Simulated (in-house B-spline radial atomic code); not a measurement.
**Run report: Ag⁻, RPA and GW calculation**

System: Ag⁻, configuration [Kr] 4d10 5s2.
Method: RPA, second-order and SOSEX correlation energies and G0W0 (contour deformation) on a scalar-relativistic (spin-free one-electron X2C) mean field, all electrons, B-spline basis (in-house B-spline radial atomic code).

### Input file
```
Z = 47
electrons = 48.0
configuration = [Kr] 4d10 5s2
hamiltonian = x2c
method = oep
lmax = 9
rms_radius = 4.5454
spin_polarised = False
box_radius = 60.0
intervals = 110
ion_configuration = [Kr] 4d10 5s1
```

Hardware: 1 thread of Intel Xeon (Sapphire Rapids), 16 GiB of memory available, shared host.

The run was one of a batch that the task file lists, launched with:
```bash
python <driver script> task.json out
```

The program writes its results to a structured record and prints no log; tables and figures of this report are taken from that record.

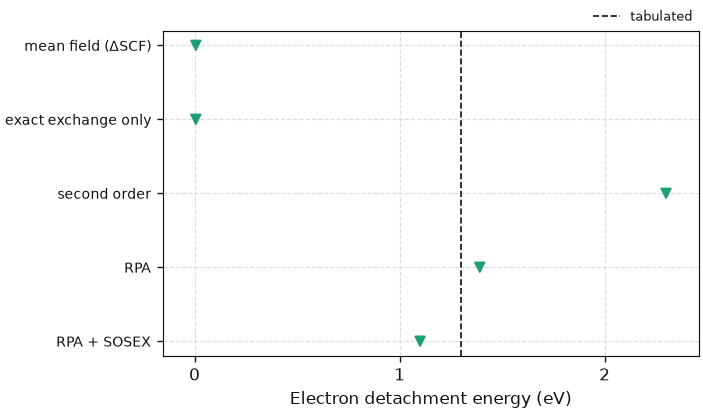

Fig. 1: The electron detachment energy of Ag⁻ ([Kr] 4d¹⁰ 5s² → [Kr] 4d¹⁰ 5s) across levels of theory. All-electron spherical atom, scalar X2C, exchange-only OEP start, no spin-orbit coupling, Breit or QED terms; computed with a B-spline radial code. Differences of total energies, each species on its own start, beside the G₀W₀ level. The values run from 0.01 eV (mean field (ΔSCF) and exact exchange only) to 2.30 eV (second order). The tabulated value is 1.30 eV; nearest to it come RPA (+0.09) and RPA + SOSEX (−0.20), furthest mean field (ΔSCF) (−1.30 eV).

```tsv
Method	Electron detachment energy (eV)
mean field (ΔSCF)	0.01
exact exchange only	0.01
second order	2.30
RPA	1.39
RPA + SOSEX	1.10
```

### Summary

```
                                                                   quantity                value
                                                                    outcome            converged
                                                    mean-field total energy  −5312.86134 hartree
                                     total energy with exact exchange alone  −5312.86134 hartree
                                                      exact exchange energy   −148.22376 hartree
RPA correlation, extrapolated in the angular momentum of the empty orbitals     −3.71349 hartree
                                                 RPA correlation, as summed     −3.65585 hartree
                                                   direct second-order term     −4.38094 hartree
                                                 second-order exchange term      1.21493 hartree
                                                                 SOSEX term      1.09872 hartree
                                                                  wall time                 26 s
```

### Remarks

Limits: anion configuration assumed; spin-orbit coupling, Breit and QED terms are absent.
